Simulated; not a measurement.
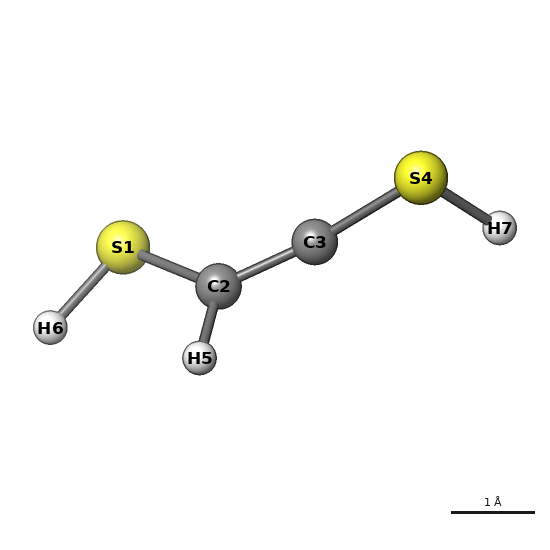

Atoms carry their numbers in the input. The species has charge +1 and is a spin singlet. The computed structure is the end point of a PBE0-D4/def2-TZVP optimisation. No frequency run is at hand to confirm it as a minimum.

Question: How are the neighbours of atom 4 arranged?

Answer: S4 has 2 neighbours (C3 at 1.58, H7 at 1.37 Å); the arrangement is bent.

Question: How are the neighbours of atom 2 arranged?

Answer: C2 has 3 neighbours (S1 at 1.72, C3 at 1.30, H5 at 1.09 Å); the arrangement is trigonal planar.

Question: Describe the coordination of atom 1.

Answer: S1 has 2 neighbours (C2 at 1.72, H6 at 1.34 Å); the arrangement is bent.

Timing: the PBE0-D4/def2-TZVP run behind this (7 atoms in its input) took 40 s on 2 threads of Arm Neoverse V2. The host was shared, and the program was a development build.
